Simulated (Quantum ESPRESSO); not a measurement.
# 1T-HfSSe, 2 layers, AA stacking: a series in the field along the normal, part 3 of 4

Aim: how the results for 1T-HfSSe, 2 layers, AA stacking change with the field along the normal.

Quantum ESPRESSO 7.5; plane-wave DFT, PBE, GBRV ultrasoft pseudopotentials.

So far. Step 2 (Relaxing cell and ions of the reference):  The last row is no step: it is a fresh SCF in the final cell with a new plane-wave basis, -1 meV from the row before.

**5. Bands along a path, 0 V/Å**

Bands along a path place the edges.

Contents of m0.bands.in:

```
&control
  prefix = 'm0.bands'
  outdir = './out'
  pseudo_dir = './pseudo'
  calculation = 'bands'
  tefield = .true.
  dipfield = .true.
/
&system
  ibrav = 0
  nat = 6
  ntyp = 3
  ecutwfc = 40
  ecutrho = 200
  occupations = 'smearing'
  smearing = 'fd'
  degauss = 0.002
  edir = 3
  emaxpos = 0.97
  eopreg = 0.04
  eamp = 0.0
  nbnd = 30
/
&electrons
  conv_thr = 1e-07
  mixing_beta = 0.4
  electron_maxstep = 120
  mixing_mode = 'local-TF'
/
ATOMIC_SPECIES
  Se  78.9710  se_pbe_v1.uspp.F.UPF
  Hf  178.4900  hf_pbe_v1.uspp.F.UPF
  S   32.0600  s_pbe_v1.4.uspp.F.UPF
CELL_PARAMETERS angstrom
  3.67319908400000 0.00000000000000 0.00000000000000
  -1.83659954200000 3.18108372000000 0.00000000000000
  0.00000000000000 0.00000000000000 26.92424315000000
ATOMIC_POSITIONS crystal
  Se  0.666666666700 0.333333333300 0.332755529400
  Hf  0.000000000000 0.000000000000 0.393443680900
  S   0.333333333300 0.666666666700 0.445374224300
  Se  0.666666666700 0.333333333300 0.554768557900
  Hf  0.000000000000 0.000000000000 0.615318601200
  S   0.333333333300 0.666666666700 0.667353731900
K_POINTS crystal_b
4
  0.0000000000 0.0000000000 0.0000000000 10
  0.5000000000 0.0000000000 0.0000000000 10
  0.3333333333 0.3333333333 0.0000000000 10
  0.0000000000 0.0000000000 0.0000000000 1
```

Command:

```
> cp -r out/m0.scf.save out/m0.bands.save
> cp out/m0.scf.xml out/m0.bands.xml
> OMP_NUM_THREADS=1 mpirun -n 4 pw.x -nk 4 -in m0.bands.in > m0.bands.out
```

The program printed:

```text
[banner, memory and clock lines left out]
Program PWSCF v.7.5 starts

          URL

     Presently no symmetry can be used with electric field

     Atomic positions and unit cell read from directory:
     ./out/m0.bands.save/

     G-vector sticks info

     bravais-lattice index     =            0
     lattice parameter (alat)  =       6.9413  a.u.
     unit-cell volume          =    2123.0473 (a.u.)^3
     number of atoms/cell      =            6
     number of atomic types    =            3
     number of electrons       =        48.00
     number of Kohn-Sham states=           30
     kinetic-energy cutoff     =      40.0000  Ry
     charge density cutoff     =     200.0000  Ry
     Exchange-correlation=  SLA  PW   PBX  PBC
                           (   1   4   3   4   0   0   0)

     celldm(1)=   6.941340  celldm(2)=   0.000000  celldm(3)=   0.000000
     celldm(4)=   0.000000  celldm(5)=   0.000000  celldm(6)=   0.000000

     crystal axes: (cart. coord. in units of alat)
               a(1) = (   1.000000   0.000000   0.000000 )
               a(2) = (  -0.500000   0.866025   0.000000 )
               a(3) = (   0.000000   0.000000   7.329917 )

     reciprocal axes: (cart. coord. in units 2 pi/alat)
               b(1) = (  1.000000  0.577350 -0.000000 )
               b(2) = (  0.000000  1.154701  0.000000 )
               b(3) = (  0.000000 -0.000000  0.136427 )

     PseudoPot. # 1 for Se read from file:
     ./pseudo/se_pbe_v1.uspp.F.UPF
     Pseudo is Ultrasoft + core correction, Zval =  6.0
     Generated by new atomic code, or converted to UPF format
     Using radial grid of  877 points,  6 beta functions with:
                l(1) =   0
                l(2) =   0
                l(3) =   1
                l(4) =   1
                l(5) =   2
                l(6) =   2
     Q(r) pseudized with  8 coefficients,  rinner =    1.300   1.300   1.300
                                                       1.300   1.300

     PseudoPot. # 2 for Hf read from file:
     ./pseudo/hf_pbe_v1.uspp.F.UPF
     Pseudo is Ultrasoft + core correction, Zval = 12.0
     Generated by new atomic code, or converted to UPF format
     Using radial grid of  921 points,  8 beta functions with:
                l(1) =   0
                l(2) =   0
                l(3) =   0
                l(4) =   1
                l(5) =   1
                l(6) =   2
                l(7) =   2
                l(8) =   3
     Q(r) pseudized with  6 coefficients,  rinner =    1.200   1.200   1.200
                                                       1.200   1.200   1.200
                                                       1.200

     PseudoPot. # 3 for S  read from file:
     ./pseudo/s_pbe_v1.4.uspp.F.UPF
     Pseudo is Ultrasoft + core correction, Zval =  6.0
     Generated by new atomic code, or converted to UPF format
     Using radial grid of  907 points,  6 beta functions with:
                l(1) =   0
                l(2) =   0
                l(3) =   1
                l(4) =   1
                l(5) =   2
                l(6) =   2
     Q(r) pseudized with  8 coefficients,  rinner =    1.300   1.300   1.300
                                                       1.300   1.300

     atomic species   valence    mass     pseudopotential
     Se                6.00    78.97100     Se( 1.00)
     Hf               12.00   178.49000     Hf( 1.00)
     S                 6.00    32.06000     S ( 1.00)

     No symmetry found

   Cartesian axes

     site n.     atom                  positions (alat units)
         1        Se     tau(   1) = (   0.5000000   0.2886751   2.4390703  )
         2        Hf     tau(   2) = (   0.0000000   0.0000000   2.8839094  )
         3        S      tau(   3) = (  -0.0000000   0.5773503   3.2645559  )
         4        Se     tau(   4) = (   0.5000000   0.2886751   4.0664073  )
         5        Hf     tau(   5) = (   0.0000000   0.0000000   4.5102341  )
         6        S      tau(   6) = (  -0.0000000   0.5773503   4.8916472  )

     number of k points=    31  Fermi-Dirac smearing, width (Ry)=  0.0020
                       cart. coord. in units 2pi/alat
        k(    1) = (   0.0000000   0.0000000   0.0000000), wk =   0.0645161
        k(    2) = (   0.0500000   0.0288675   0.0000000), wk =   0.0645161
        k(    3) = (   0.1000000   0.0577350   0.0000000), wk =   0.0645161
        k(    4) = (   0.1500000   0.0866025   0.0000000), wk =   0.0645161
        k(    5) = (   0.2000000   0.1154701   0.0000000), wk =   0.0645161
        k(    6) = (   0.2500000   0.1443376   0.0000000), wk =   0.0645161
        k(    7) = (   0.3000000   0.1732051   0.0000000), wk =   0.0645161
        k(    8) = (   0.3500000   0.2020726   0.0000000), wk =   0.0645161
        k(    9) = (   0.4000000   0.2309401   0.0000000), wk =   0.0645161
        k(   10) = (   0.4500000   0.2598076   0.0000000), wk =   0.0645161
        k(   11) = (   0.5000000   0.2886751   0.0000000), wk =   0.0645161
        k(   12) = (   0.4833333   0.3175426   0.0000000), wk =   0.0645161
        k(   13) = (   0.4666667   0.3464102   0.0000000), wk =   0.0645161
        k(   14) = (   0.4500000   0.3752777   0.0000000), wk =   0.0645161
        k(   15) = (   0.4333333   0.4041452   0.0000000), wk =   0.0645161
        k(   16) = (   0.4166667   0.4330127   0.0000000), wk =   0.0645161
        k(   17) = (   0.4000000   0.4618802   0.0000000), wk =   0.0645161
        k(   18) = (   0.3833333   0.4907477   0.0000000), wk =   0.0645161
        k(   19) = (   0.3666667   0.5196152   0.0000000), wk =   0.0645161
        k(   20) = (   0.3500000   0.5484828   0.0000000), wk =   0.0645161
        k(   21) = (   0.3333333   0.5773503   0.0000000), wk =   0.0645161
        k(   22) = (   0.3000000   0.5196152   0.0000000), wk =   0.0645161
        k(   23) = (   0.2666667   0.4618802   0.0000000), wk =   0.0645161
        k(   24) = (   0.2333333   0.4041452   0.0000000), wk =   0.0645161
        k(   25) = (   0.2000000   0.3464102   0.0000000), wk =   0.0645161
        k(   26) = (   0.1666667   0.2886751   0.0000000), wk =   0.0645161
        k(   27) = (   0.1333333   0.2309401   0.0000000), wk =   0.0645161
        k(   28) = (   0.1000000   0.1732051   0.0000000), wk =   0.0645161
        k(   29) = (   0.0666667   0.1154701   0.0000000), wk =   0.0645161
        k(   30) = (   0.0333333   0.0577350   0.0000000), wk =   0.0645161
        k(   31) = (   0.0000000   0.0000000   0.0000000), wk =   0.0645161

     Dense  grid:   101533 G-vectors     FFT dimensions: (  32,  32, 240)

     Smooth grid:    72277 G-vectors     FFT dimensions: (  27,  27, 216)

     Check: negative core charge=   -0.000014

[...]
1.1289   1.2058   3.5332   3.5853   3.6394   3.7936

          k = 0.4000 0.2309 0.0000 (  9074 PWs)   bands (ev):

   -62.1133 -62.1123 -30.8346 -30.8342 -30.7377 -30.7365 -30.7162 -30.7159
   -12.0788 -11.9828 -11.6432 -11.5676  -4.6462  -4.5149  -3.5196  -3.1282
    -2.6182  -2.5104  -2.4188  -2.2609  -1.5461  -1.0050  -0.9395  -0.8077
     1.0456   1.1243   3.6997   3.7352   3.8201   3.8847

          k = 0.4500 0.2598 0.0000 (  9072 PWs)   bands (ev):

   -62.1129 -62.1120 -30.8464 -30.8459 -30.7352 -30.7340 -30.7189 -30.7186
   -12.0265 -11.9494 -11.5609 -11.4971  -4.8348  -4.7489  -3.4572  -3.0813
    -2.5339  -2.5039  -2.4391  -2.3260  -1.6399  -1.0848  -0.9480  -0.8093
     0.9978   1.0745   3.8189   3.8357   3.9104   3.9603

          k = 0.5000 0.2887 0.0000 (  9038 PWs)   bands (ev):

   -62.1128 -62.1118 -30.8503 -30.8498 -30.7343 -30.7331 -30.7199 -30.7195
   -12.0110 -11.9415 -11.5273 -11.4693  -4.8996  -4.8347  -3.4218  -3.0577
    -2.5429  -2.4773  -2.4470  -2.3710  -1.6561  -1.1021  -0.9497  -0.8082
     0.9820   1.0577   3.8643   3.8706   3.9539   3.9659

          k = 0.4833 0.3175 0.0000 (  9059 PWs)   bands (ev):

   -62.1128 -62.1118 -30.8497 -30.8492 -30.7343 -30.7331 -30.7211 -30.7207
   -12.0062 -11.9369 -11.5278 -11.4705  -4.8860  -4.8223  -3.4253  -3.0713
    -2.5512  -2.4786  -2.4371  -2.3651  -1.6497  -1.1119  -1.0183  -0.8775
     1.0384   1.1230   3.8480   3.8500   3.9467   3.9561

          k = 0.4667 0.3464 0.0000 (  9073 PWs)   bands (ev):

   -62.1128 -62.1118 -30.8479 -30.8474 -30.7340 -30.7329 -30.7246 -30.7243
   -11.9922 -11.9233 -11.5292 -11.4740  -4.8456  -4.7855  -3.4356  -3.1102
    -2.5695  -2.4867  -2.4090  -2.3488  -1.6376  -1.2120  -1.1243  -1.0557
     1.1839   1.2915   3.7961   3.8097   3.9186   3.9254

          k = 0.4500 0.3753 0.0000 (  9073 PWs)   bands (ev):

   -62.1127 -62.1117 -30.8449 -30.8444 -30.7336 -30.7325 -30.7302 -30.7299
   -11.9700 -11.9017 -11.5314 -11.4795  -4.7792  -4.7249  -3.4524  -3.1683
    -2.5937  -2.5027  -2.3708  -2.3236  -1.6550  -1.4172  -1.3000  -1.1632
     1.3762   1.5129   3.7256   3.7588   3.8624   3.8787

          k = 0.4333 0.4041 0.0000 (  9083 PWs)   bands (ev):

   -62.1126 -62.1116 -30.8408 -30.8404 -30.7378 -30.7374 -30.7331 -30.7319
   -11.9414 -11.8736 -11.5344 -11.4862  -4.6883  -4.6416  -3.4749  -3.2380
    -2.6306  -2.5363  -2.3317  -2.2865  -1.8020  -1.5453  -1.5109  -1.2262
     1.5867   1.7491   3.6426   3.6958   3.7858   3.8255

          k = 0.4167 0.4330 0.0000 (  9093 PWs)   bands (ev):

   -62.1125 -62.1115 -30.8358 -30.8353 -30.7468 -30.7465 -30.7325 -30.7313
   -11.9088 -11.8412 -11.5381 -11.4930  -4.5756  -4.5367  -3.5014  -3.3122
    -2.6994  -2.6154  -2.2992  -2.2345  -1.9955  -1.7464  -1.5336  -1.3093
     1.8025   1.9783   3.5475   3.6027   3.7086   3.7782

          k = 0.4000 0.4619 0.0000 (  9093 PWs)   bands (ev):

   -62.1124 -62.1114 -30.8297 -30.8292 -30.7569 -30.7565 -30.7319 -30.7307
   -11.8755 -11.8073 -11.5425 -11.4983  -4.4457  -4.4108  -3.5301  -3.3867
    -2.8257  -2.7665  -2.2685  -2.1823  -2.1078  -1.8667  -1.5601  -1.4108
     2.0191   2.1881   3.4453   3.4782   3.6331   3.7403

          k = 0.3833 0.4907 0.0000 (  9083 PWs)   bands (ev):

   -62.1123 -62.1113 -30.8228 -30.8223 -30.7675 -30.7671 -30.7313 -30.7301
   -11.8452 -11.7753 -11.5473 -11.5003  -4.3064  -4.2637  -3.5608  -3.4610
    -3.0158  -2.9534  -2.2329  -2.1869  -2.0801  -1.9080  -1.6048  -1.5245
     2.2339   2.3682   3.3390   3.3525   3.5475   3.7050

          k = 0.3667 0.5196 0.0000 (  9079 PWs)   bands (ev):

   -62.1122 -62.1112 -30.8153 -30.8148 -30.7782 -30.7778 -30.7308 -30.7297
   -11.8216 -11.7491 -11.5511 -11.4988  -4.1652  -4.0998  -3.6031  -3.5345
    -3.2334  -3.1157  -2.2076  -2.1716  -2.0090  -1.9055  -1.6690  -1.6378
     2.4392   2.5056   3.2100   3.2842   3.4508   3.6665

          k = 0.3500 0.5485 0.0000 (  9077 PWs)   bands (ev):

   -62.1122 -62.1112 -30.8073 -30.8068 -30.7883 -30.7880 -30.7305 -30.7293
   -11.8069 -11.7326 -11.5524 -11.4955  -4.0357  -3.9305  -3.6858  -3.5953
    -3.4182  -3.2175  -2.1990  -2.1256  -1.9368  -1.8917  -1.7480  -1.7266
     2.5816   2.6112   3.1185   3.2592   3.3535   3.6281

          k = 0.3333 0.5774 0.0000 (  9111 PWs)   bands (ev):

   -62.1121 -62.1112 -30.8012 -30.8005 -30.7954 -30.7952 -30.7304 -30.7293
   -11.8021 -11.7273 -11.5521 -11.4935  -3.9697  -3.7967  -3.7768  -3.6492
    -3.4876  -3.2491  -2.1948  -2.1002  -1.8919  -1.8901  -1.7864  -1.7723
     2.6045   2.6760   3.1030   3.2612   3.2951   3.6090

          k = 0.3000 0.5196 0.0000 (  9093 PWs)   bands (ev):

   -62.1122 -62.1113 -30.8128 -30.8123 -30.7800 -30.7796 -30.7310 -30.7298
   -11.8200 -11.7432 -11.5635 -11.5088  -4.1002  -4.0286  -3.6433  -3.5595
    -3.2701  -3.1484  -2.2219  -2.1673  -2.0145  -1.8723  -1.6768  -1.6389
     2.5574   2.5669   2.9792   3.2014   3.5555   3.6895

          k = 0.2667 0.4619 0.0000 (  9125 PWs)   bands (ev):

   -62.1126 -62.1116 -30.8188 -30.8183 -30.7620 -30.7616 -30.7329 -30.7317
   -11.8727 -11.7850 -11.6119 -11.5657  -4.1782  -4.1261  -3.6299  -3.4546
    -2.9581  -2.9450  -2.3305  -2.1609  -2.0964  -1.9158  -1.4505  -1.4204
     2.4279   2.4475   2.8258   3.0881   3.8164   3.8386

          k = 0.2333 0.4041 0.0000 (  9119 PWs)   bands (ev):

   -62.1131 -62.1121 -30.8149 -30.8144 -30.7452 -30.7450 -30.7355 -30.7344
   -11.9749 -11.8707 -11.6845 -11.6460  -4.1296  -4.0224  -3.6465  -3.3734
    -2.8051  -2.7442  -2.4974  -2.1054  -1.9833  -1.8947  -1.1878  -1.1634
     2.2801   2.3002   2.7108   2.9623   3.9247   3.9454

          k = 0.2000 0.3464 0.0000 (  9095 PWs)   bands (ev):

   -62.1139 -62.1129 -30.8013 -30.8008 -30.7423 -30.7412 -30.7271 -30.7268
   -12.1492 -12.0242 -11.7655 -11.6868  -3.9813  -3.8123  -3.6169  -3.3251
    -2.8553  -2.6452  -2.4691  -2.1763  -1.7059  -1.6508  -0.9393  -0.8816
     2.1308   2.1913   2.5947   2.8044   3.9386   3.9903

          k = 0.1667 0.2887 0.0000 (  9069 PWs)   bands (ev):

   -62.1148 -62.1139 -30.7797 -30.7793 -30.7478 -30.7466 -30.7136 -30.7132
   -12.3737 -12.2331 -11.8225 -11.7009  -3.8857  -3.7131  -3.4135  -3.3525
    -2.7657  -2.6260  -2.3432  -2.1073  -1.3767  -1.3395  -0.7573  -0.6025
     2.0540   2.1404   2.4751   2.6297   3.7807   3.8832

          k = 0.1333 0.2309 0.0000 (  9065 PWs)   bands (ev):

   -62.1158 -62.1148 -30.7550 -30.7548 -30.7519 -30.7513 -30.7020 -30.7017
   -12.6080 -12.4581 -11.8608 -11.7048  -4.0121  -3.6469  -3.3920  -3.2007
    -2.5884  -2.5293  -2.0343  -1.8812  -1.0088  -0.9734  -0.6912  -0.3762
     2.0515   2.1388   2.3753   2.4626   3.4367   3.6636

          k = 0.1000 0.1732 0.0000 (  9009 PWs)   bands (ev):

   -62.1168 -62.1158 -30.7599 -30.7587 -30.7261 -30.7257 -30.6929 -30.6926
   -12.8202 -12.6654 -11.8880 -11.7045  -4.2299  -3.6981  -3.2642  -3.0362
    -2.5371  -2.4969  -1.4362  -1.4249  -0.7643  -0.6067  -0.5624  -0.2545
     2.0780   2.1344   2.2672   2.3044   3.0884   3.3688

          k = 0.0667 0.1155 0.0000 (  8999 PWs)   bands (ev):

   -62.1175 -62.1165 -30.7647 -30.7636 -30.7028 -30.7024 -30.6865 -30.6862
   -12.9875 -12.8302 -11.9071 -11.7031  -4.4219  -3.8232  -3.0101  -2.8484
    -2.5656  -2.5265  -1.1076  -0.7489  -0.6544  -0.2532  -0.2188  -0.1501
     2.0701   2.0823   2.1244   2.1421   2.7672   3.0377

          k = 0.0333 0.0577 0.0000 (  8949 PWs)   bands (ev):

   -62.1180 -62.1171 -30.7679 -30.7667 -30.6869 -30.6865 -30.6825 -30.6822
   -13.0940 -12.9357 -11.9187 -11.7018  -4.5478  -3.9205  -2.7366  -2.6768
    -2.6041  -2.5643  -1.3200  -0.4107  -0.0830  -0.0180   0.0866   0.1645
     1.9466   1.9689   1.9944   2.0127   2.5112   2.7228

          k = 0.0000 0.0000 0.0000 (  8965 PWs)   bands (ev):

   -62.1182 -62.1172 -30.7691 -30.7679 -30.6813 -30.6813 -30.6809 -30.6809
   -13.1305 -12.9719 -11.9226 -11.7014  -4.5913  -3.9558  -2.6203  -2.6203
    -2.5803  -2.5803  -1.4556  -0.4315   0.2005   0.2005   0.2892   0.2892
     1.8841   1.8841   1.9072   1.9072   2.4226   2.5963

     XML data file, pseudopotentials, collected wavefunctions

                                        0.00s GPU  (     407 calls)
[key lines of the parts left out:]
Dipole field         -0.0000 Ry au,
```

Wall time 68 s (4 MPI ranks of Arm Neoverse V1, shared host); peak memory 0.5 GiB; 4.5 min of CPU time.

Read from the output:

| Item | Value |
| --- | --- |
| valence top, on the run's zero | 0.2892 eV |
| conduction bottom, on the run's zero | 0.9820 eV |
| gap by band count | 0.6928 eV |

Band numbers count within the set of bands kept for display. The electronic bands at the labelled points (eV, zero at the highest filled level of the SCF mesh; v1 is the highest filled band, c1 the lowest empty one):

| point | v4 | v3 | v2 | v1 | c1 | c2 | c3 | c4 |
| --- | --- | --- | --- | --- | --- | --- | --- | --- |
| Γ | -0.09 | -0.09 | 0.00 | 0.00 | 1.59 | 1.59 | 1.62 | 1.62 |
| M | -1.95 | -1.39 | -1.24 | -1.10 | 0.69 | 0.77 | 3.58 | 3.58 |
| K | -2.18 | -2.18 | -2.08 | -2.06 | 2.32 | 2.39 | 2.81 | 2.97 |
| Γ | -0.09 | -0.09 | 0.00 | 0.00 | 1.59 | 1.59 | 1.62 | 1.62 |

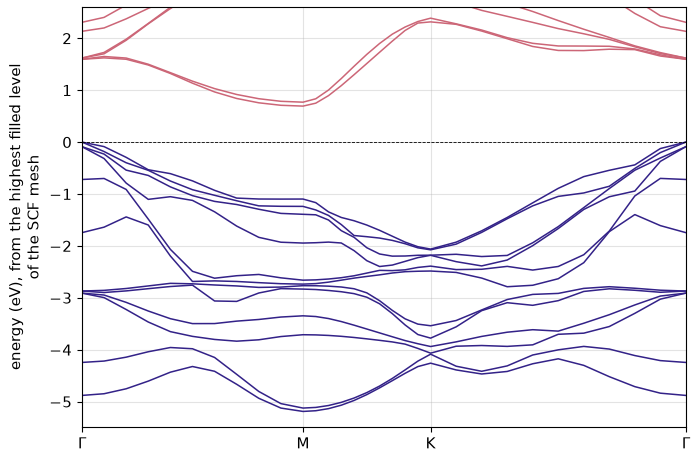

Electronic bands along the path; lines of filled and empty bands in two colours.

Along this path the valence top lies at Γ and the conduction bottom at M.

**6. SCF with pw.x, 0.05 V/Å**

Contents of m1.scf.in:

```
&control
  prefix = 'm1.scf'
  outdir = './out'
  pseudo_dir = './pseudo'
  calculation = 'scf'
  tprnfor = .true.
  tefield = .true.
  dipfield = .true.
/
&system
  ibrav = 0
  nat = 6
  ntyp = 3
  ecutwfc = 40
  ecutrho = 200
  occupations = 'smearing'
  smearing = 'fd'
  degauss = 0.002
  edir = 3
  emaxpos = 0.97
  eopreg = 0.04
  eamp = 0.00097235
  nbnd = 30
/
&electrons
  conv_thr = 1e-09
  mixing_beta = 0.4
  electron_maxstep = 120
  mixing_mode = 'plain'
  startingpot = 'file'
/
ATOMIC_SPECIES
  Se  78.9710  se_pbe_v1.uspp.F.UPF
  Hf  178.4900  hf_pbe_v1.uspp.F.UPF
  S   32.0600  s_pbe_v1.4.uspp.F.UPF
CELL_PARAMETERS angstrom
  3.67319908400000 0.00000000000000 0.00000000000000
  -1.83659954200000 3.18108372000000 0.00000000000000
  0.00000000000000 0.00000000000000 26.92424315000000
ATOMIC_POSITIONS crystal
  Se  0.666666666700 0.333333333300 0.332755529400
  Hf  0.000000000000 0.000000000000 0.393443680900
  S   0.333333333300 0.666666666700 0.445374224300
  Se  0.666666666700 0.333333333300 0.554768557900
  Hf  0.000000000000 0.000000000000 0.615318601200
  S   0.333333333300 0.666666666700 0.667353731900
K_POINTS automatic
  12 12 1 0 0 0
```

Command:

```
> cp -r out/m0.scf.save out/m1.scf.save
> OMP_NUM_THREADS=1 mpirun -n 4 pw.x -nk 4 -in m1.scf.in > m1.scf.out
```

The program printed:

```text
[banner, memory and clock lines left out]
Program PWSCF v.7.5 starts
[...]
number of electrons       =        48.00
     number of Kohn-Sham states=           30
     kinetic-energy cutoff     =      40.0000  Ry
     charge density cutoff     =     200.0000  Ry
[...]
number of k points=    74  Fermi-Dirac smearing, width (Ry)=  0.0020
[...]
Dense  grid:   101533 G-vectors     FFT dimensions: (  32,  32, 240)
[...]
The initial density is read from file :
[...]
negative rho (up, down):  2.272E-01 0.000E+00
[...]
Starting wfcs are   42 randomized atomic wfcs
[...]
negative rho (up, down):  2.272E-01 0.000E+00
[...]
estimated scf accuracy    <       0.00413932 Ry
[...]
negative rho (up, down):  2.272E-01 0.000E+00
[...]
estimated scf accuracy    <       0.03292989 Ry
[...]
negative rho (up, down):  2.272E-01 0.000E+00
[...]
estimated scf accuracy    <       0.00007140 Ry
[...]
negative rho (up, down):  2.272E-01 0.000E+00
[...]
estimated scf accuracy    <       0.00001429 Ry
[...]
negative rho (up, down):  2.272E-01 0.000E+00
[...]
estimated scf accuracy    <       0.00000235 Ry
[...]
negative rho (up, down):  2.272E-01 0.000E+00
[...]
estimated scf accuracy    <       0.00000041 Ry
[...]
negative rho (up, down):  2.272E-01 0.000E+00
[...]
estimated scf accuracy    <       0.00000075 Ry
[...]
negative rho (up, down):  2.272E-01 0.000E+00
[...]
estimated scf accuracy    <       0.00000051 Ry
[...]
negative rho (up, down):  2.272E-01 0.000E+00
[...]
estimated scf accuracy    <       0.00000009 Ry
[...]
negative rho (up, down):  2.272E-01 0.000E+00
[...]
estimated scf accuracy    <          4.0E-09 Ry
[...]
negative rho (up, down):  2.272E-01 0.000E+00
[...]
estimated scf accuracy    <          1.0E-09 Ry
[...]
negative rho (up, down):  2.272E-01 0.000E+00
[...]
Computed dipole along edir(3) :
        Dipole                0.0609 Ry au,          0.1547 Debye
        Dipole field          0.0004 Ry au,
        E field amplitude [Ha a.u.]:  9.7235E-04
        Potential amp.        0.0598 Ry
        Total length         48.8443 bohr
[...]
the Fermi energy is     0.6284 ev
!    total energy              =    -453.97335169 Ry
     estimated scf accuracy    <          3.7E-10 Ry
     smearing contrib. (-TS)   =      -0.00000001 Ry
     internal energy E=F+TS    =    -453.97335168 Ry
[...]
one-electron contribution =   -2112.84903958 Ry
     hartree contribution      =    1059.34112676 Ry
     xc contribution           =    -227.85960844 Ry
     ewald contribution        =     827.39426601 Ry
     electric field correction =      -0.00009643 Ry
     convergence has been achieved in  12 iterations
     negative rho (up, down):  2.272E-01 0.000E+00
[...]
Total force =     0.006416     Total SCF correction =     0.000088
[...]
```

Wall time 3 min (4 MPI ranks); peak memory 1.3 GiB; 12 min of CPU time.

This step gave:

* free energy: -6176.6221 eV
* Fermi energy: 0.6284 eV
* dipole along the normal: 0.03221 e·Å
* valence top, on the run's zero: 0.2961 eV
* conduction bottom, on the run's zero: 0.9809 eV
* gap by band count: 0.6848 eV

(Part 3 of 4 ends here.)

[Logs are printed without paths, hosts, clocks, repeated set-up lines and the standing remarks that a program may print on its own settings, such as how far it seeks lower states.]

[Hosts, paths, dates, database ids (printed as entryN), source tags and the programs' standing remarks are cut or masked in the printed files.]

[Maps of the electrostatic potential energy from the unnamed code leave out the sawtooth potential of an applied field or a dipole correction, so their vacuum need not be flat; planar profiles and work functions include it.]
